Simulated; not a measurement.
## Run report: CoC, single-point calculation

CoC (Fm-3m, 2 atoms in the cell), computed with DFT, PBE, norm-conserving pseudopotentials, the program's default files, scalar-relativistic, spin-polarised.

It belongs to a series of runs on one base structure; here: volume scaled by 1, norm-conserving files. Figures and captions count atoms from 1; the log counts them from 0 in places.

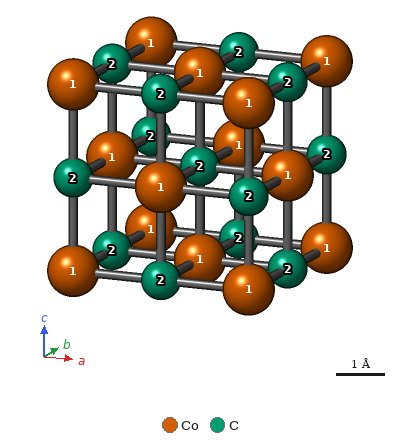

*The structure as given in the input (ball-and-stick view of the cell 4 times as large as that of the calculation, set on its symmetry axes, seen slightly off an axis; atoms are numbered from 1 in the order of the input).*

Near neighbours in the crystal (not all of them lie inside the picture): Co has 6 C at 2.00 Å; C has 6 Co at 2.00 Å.

### Input
```yaml
crystal:
  lattice:
    - [0.0, 2.0017332873, 2.0017332873]
    - [2.0017332873, 0.0, 2.0017332873]
    - [2.0017332873, 2.0017332873, 0.0]
  atoms:
    - { symbol: Co, position: [0.0, 0.0, 0.0], spin: 1.7 }
    - { symbol: C, position: [0.5, 0.5, 0.5] }
magnetization:
  spin_polarized: true
kpoints:
  mp_grid: { grid: [17, 17, 17] }
scf:
  occupations: { method: fermi_dirac, width: 0.05 }
hamiltonian:
  xc: pbe
  pseudopotentials: { kind: nc }
output:
  forces: true
  stress: true
  eigenvalues: true
```

Machine: 1 thread of Arm Neoverse V2, 128 GiB of memory available, shared host.

Launched with:
```bash
dft run input.yaml --threads 1 --pin off --max-ram 3072MiB --backend cpu --events-out ev --progress --plain --runs-dir out
```

### Output
```
Engine: dft, aarch64-unknown-linux-gnu
Pseudopotentials: kind: nc
Pseudopotential: Co, nc, valence charge 17, recommended cutoff 1306.14654 eV (normal), Co.nc.paw (PseudoDojo's, or run here from an input of PseudoDojo's: the run reads no file of this project's for it)
Pseudopotential: C, nc, valence charge 4, recommended cutoff 1115.666836 eV (normal), C.nc.paw
Functional definition: PBE
  parameter kappa = 0.804
  parameter beta = 0.06672455060314922
  exchange = pbe_x(kappa = kappa, mu = beta*pi^2/3)
  correlation = pbe_c(beta = beta)
Crystal: 2 atoms, lattice volume = 16.042 Å³
Basis set: ecut = 1306.14654 eV, 1759 PW (Γ), exchange–correlation on 72×72×72 points (8 copies of the dense FFT grid, shifted against one another)
Bands: 16, of which v1, the nominal top of the filled ones, is band 11 counted from 1 (10 counted from 0)
Symmetry: 48 space group operations
Space group: Fm-3m (ITA 225), of the structure as read, at distance tolerance 2.5e-5 Å
Magnetic group: BNS 225.116 (UNI 1618), of the structure as read, at distance tolerance 2.5e-5 Å
k-points: 165 of 4913
Non-local potential: Co, projectors of the file, l = 0: 2, l = 1: 2, l = 2: 2
Non-local potential: C, projectors of the file, l = 0: 2, l = 1: 2
Initial density: superposition of atomic densities (chi_scale 0.1, normalization cell)
Starting moments: Σ|m| = 1.7 μB on 1 of 2 sites
Initial wavefunctions: pseudopotential atomic-orbital guess
Functional: x = pbe(κ = 0.804, μ = 0.2195149727645171), c = pbe(β = 0.06672455060314922)
SCF iter   1: F=—  HF=-4326.837973 eV  |F-HF|=—  |Δ(HF+E_count)|=         —  Δρ=1.53e-1 (↑1.53e-1 ↓7.74e-2)  dr2=2.21e0  dr2_m=9.62e-1  M=0.998 μB ∫|m|=1.013 μB  β_m=0.30  ethr=3.10e-3  ⟨swp⟩=5.1  Hψ=26670  notcnv=0
preconditioner: auto → none  [metal: Δε(μ)=0.007 eV  Ē_g=13.054 eV  σ=0.050 eV  W_gap=0.04  n_scr=8 (ndim 8)  ℏωp=33.4 eV  f_vac=0.000  D(μ)=1.14/eV (n_scr^D=14)  sad-step TF]
SCF iter   2: F=—  HF=-4326.634349 eV  |F-HF|=—  |Δ(HF+E_count)|=   2.04e-1  Δρ=8.92e-2 (↑8.57e-2 ↓8.92e-2)  dr2=2.00e-1  dr2_m=7.77e-1  M=0.771 μB ∫|m|=0.794 μB  β_m=0.30  ethr=3.10e-3  ⟨swp⟩=2.0  Hψ=9417  notcnv=0  defer=169
spin-set hold released at iteration 2 (site moments show no strong build): the magnetisation degrees of freedom join the quasi-Newton model from the next iteration; the mixer history was kept
SCF iter   3: F=—  HF=-4326.655928 eV  |F-HF|=—  |Δ(HF+E_count)|=   2.16e-2  Δρ=6.86e-2 (↑6.86e-2 ↓6.22e-2)  dr2=7.83e-2  dr2_m=4.64e-1  M=0.729 μB ∫|m|=0.748 μB  β_m=0.08  ethr=9.52e-4  ⟨swp⟩=2.0  Hψ=6178  notcnv=0  defer=170
SCF iter   4: F=—  HF=-4326.681696 eV  |F-HF|=—  |Δ(HF+E_count)|=   2.58e-2  Δρ=5.21e-2 (↑5.21e-2 ↓4.69e-2)  dr2=3.30e-2  dr2_m=2.83e-1  M=0.680 μB ∫|m|=0.698 μB  β_m=0.25  ethr=3.73e-4  ⟨swp⟩=1.3  Hψ=5326  notcnv=0  defer=170
SCF iter   5: F=—  HF=-4326.729145 eV  |F-HF|=—  |Δ(HF+E_count)|=   4.74e-2  Δρ=2.03e-2 (↑1.93e-2 ↓2.03e-2)  dr2=1.47e-3  dr2_m=5.38e-2  M=0.542 μB ∫|m|=0.554 μB  β_m=0.69  ethr=1.57e-4  ⟨swp⟩=2.3  Hψ=7863  notcnv=0  defer=170
SCF iter   6: F=—  HF=-4326.746380 eV  |F-HF|=—  |Δ(HF+E_count)|=   1.72e-2  Δρ=7.07e-3 (↑5.12e-3 ↓7.07e-3)  dr2=2.61e-3  dr2_m=4.86e-3  M=0.390 μB ∫|m|=0.397 μB  β_m=0.85  ethr=7.00e-6  ⟨swp⟩=2.0  Hψ=10532  notcnv=0  defer=170
SCF iter   7: F=—  HF=-4326.748684 eV  |F-HF|=—  |Δ(HF+E_count)|=   2.30e-3  Δρ=1.62e-3 (↑1.30e-3 ↓1.62e-3)  dr2=6.29e-5  dr2_m=2.99e-4  M=0.294 μB ∫|m|=0.298 μB  β_m=0.92  ethr=7.00e-6  ⟨swp⟩=2.7  Hψ=10222  notcnv=0  defer=159
SCF iter   8: F=—  HF=-4326.748920 eV  |F-HF|=—  |Δ(HF+E_count)|=   2.35e-4  Δρ=5.86e-4 (↑4.41e-4 ↓5.86e-4)  dr2=1.80e-5  dr2_m=3.20e-5  M=0.261 μB ∫|m|=0.264 μB  β_m=0.96  ethr=3.00e-7  ⟨swp⟩=2.1  Hψ=9158  notcnv=0  defer=148
SCF iter   9: F=—  HF=-4326.748944 eV  |F-HF|=—  |Δ(HF+E_count)|=   2.44e-5  Δρ=1.13e-4 (↑1.13e-4 ↓8.15e-5)  dr2=2.86e-7  dr2_m=1.16e-6  M=0.247 μB ∫|m|=0.250 μB  β_m=0.98  ethr=8.56e-8  ⟨swp⟩=2.0  Hψ=8628  notcnv=0  defer=148
SCF iter  10: F=—  HF=-4326.748945 eV  |F-HF|=—  |Δ(HF+E_count)|=   1.25e-6  Δρ=7.91e-5 (↑2.06e-5 ↓7.91e-5)  dr2=1.22e-6  dr2_m=1.99e-7  M=0.246 μB ∫|m|=0.248 μB  β_m=0.89  ethr=4.76e-10  ⟨swp⟩=9.4  Hψ=29289  notcnv=0
SCF iter  11: F=—  HF=-4326.748945 eV  |F-HF|=—  |Δ(HF+E_count)|=   6.39e-8  Δρ=2.63e-5 (↑2.63e-5 ↓8.18e-6)  dr2=6.29e-8  dr2_m=3.91e-8  M=0.246 μB ∫|m|=0.248 μB  β_m=0.87  ethr=4.76e-10  ⟨swp⟩=3.5  Hψ=20165  notcnv=0
SCF iter  12: F=—  HF=-4326.748945 eV  |F-HF|=—  |Δ(HF+E_count)|=   2.61e-8  Δρ=9.43e-6 (↑7.30e-6 ↓9.43e-6)  dr2=1.62e-9  dr2_m=9.67e-9  M=0.246 μB ∫|m|=0.249 μB  β_m=0.93  ethr=2.99e-10  ⟨swp⟩=3.6  Hψ=14834  notcnv=0
SCF iter  13: F=—  HF=-4326.748945 eV  |F-HF|=—  |Δ(HF+E_count)|=   8.96e-9  Δρ=2.14e-6 (↑2.14e-6 ↓1.36e-6)  dr2=1.35e-10  dr2_m=4.35e-10  M=0.247 μB ∫|m|=0.249 μB  β_m=0.93  ethr=7.71e-12  ⟨swp⟩=3.6  Hψ=14302  notcnv=0
SCF iter  14: F=-4326.748945 eV  HF=-4326.748945 eV  |F-HF|=9.09e-13  |Δ(HF+E_count)|=  4.82e-10  Δρ=2.50e-7 (↑2.50e-7 ↓1.98e-7)  dr2=5.20e-13  dr2_m=7.28e-12  M=0.247 μB ∫|m|=0.249 μB  ethr=1.00e-12  ⟨swp⟩=3.0  Hψ=13234  notcnv=0
SCF 1 converged in 14 iterations: F = -4326.748945 eV  dr2 = 5.20e-13
```

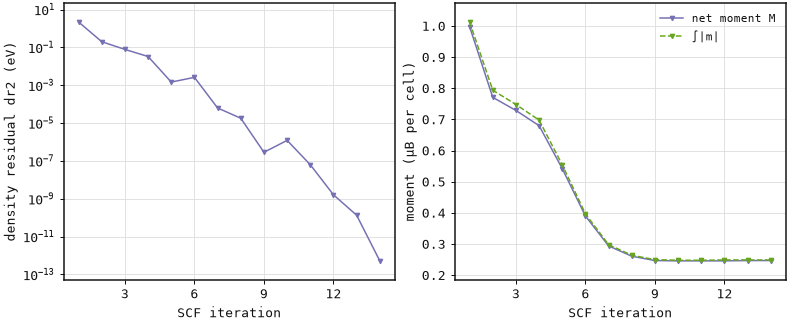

*Convergence of the self-consistent field: density residual dr2 and magnetic moment against the SCF iteration.*

The residual comes down, with one marked jump up, by a factor of about 4, at step 10. The net moment goes from 1.0 to 0.2 μB per cell.

```
SCF converged after 14 iterations
Magnetization: 0.2468 μB (10.6234 up, 10.3766 down)
Absolute magnetization: 0.2493 μB (∫|ρ↑−ρ↓|)
Spin contamination: 0.0011 ħ² per cell (⟨S²⟩ above its minimum at these occupations)
Per-site moments (μB) at R_I (Å): [(0.20430148961965053, 0.8257149810112501), (0.024177567990560995, 0.8257149810112501)]
Free energy (F): -4326.748945 eV
Harris-Foulkes:  -4326.748945 eV  (|F-HF|=9.09e-13)
Internal energy: -4326.732608 eV  (E = F + TS)
E sigma→0 (E₀):  -4326.740777 eV
Entropy (-TS):   -0.016337 eV (-8.169 meV/atom)
Fermi energy:    18.183117 eV
--- Per-component energies (eV) ---
  E_band       = -223.189242
  E_kinetic    = 1953.739139
  E_local      = -3305.535654  (includes V_loc(G=0)·N_el)
  E_nonlocal   = -509.854682
  E_hartree    = 1136.730924
  E_xc         = -820.435445
  E_vxc        = -634.999859  (∫ρ·V_xc dr)
  E_ewald      = -2781.376889
  E_smearing   = -0.016337  (= −TS)
  E_closure    = -0.000000  (closes the sum)
  Σ components = -4326.748945   (vs F -4326.748945, Δ=0.00e0)
--- Forces (eV/Å), atoms counted from 1 ---
  atom   1  Co    -0.00000000     0.00000000    -0.00000000
  atom   2  C      0.00000000    -0.00000000     0.00000000
  max |Σ_I F_I| component: 5.00e-30 eV/Å
--- Stress (GPa, compression-positive) ---
        0.062551       0.000000      -0.000000
       -0.000000       0.062551      -0.000000
        0.000000       0.000000       0.062551
  P = ⅓ Tr σ = 0.0626 GPa (0.626 kbar)
--- Band table (eV; the first three rows and the last of 330) ---
  k-point 0 ↑: bands = ["-77.4992", "-40.7585", "-40.7585", "-40.7585", "2.5897", "15.5465", "15.5465", "15.5465", "15.9790", "15.9790", "19.2993", "19.2993", "19.2993", "30.4458", "35.2071", "37.2513"]
  k-point 1 ↑: bands = ["-77.4988", "-40.7616", "-40.7589", "-40.7589", "2.6746", "15.4332", "15.5348", "15.5348", "15.8443", "15.8443", "19.1890", "19.5149", "19.5149", "30.5775", "34.5625", "37.2276"]
  k-point 2 ↑: bands = ["-77.4979", "-40.7704", "-40.7600", "-40.7600", "2.9271", "15.0818", "15.2552", "15.2552", "15.7953", "15.7953", "18.9163", "20.0440", "20.0440", "30.8640", "33.5477", "37.0549"]
  k-point 164 ↓: bands = ["-77.2770", "-40.6001", "-40.5946", "-40.5714", "7.2320", "12.3597", "12.6641", "13.3682", "17.3899", "17.6542", "17.7828", "19.1085", "19.4655", "31.1414", "32.3132", "32.7005"]
```

### Key numbers

| quantity | value |
| --- | --- |
| outcome | converged |
| space group (tolerance 0.01 Å) | Fm-3m (225) |
| electrons treated | 21 |
| free energy | −4326.7489 eV |
| Fermi energy | 18.183 eV |
| net moment of the cell | 0.25 μB |
| integrated absolute moment | 0.25 μB |
| pressure | 0.06 GPa |
| largest force (length of the vector) | under 0.001 eV/Å |
| wall time | 32 s |
| peak memory | 0.51 GiB |
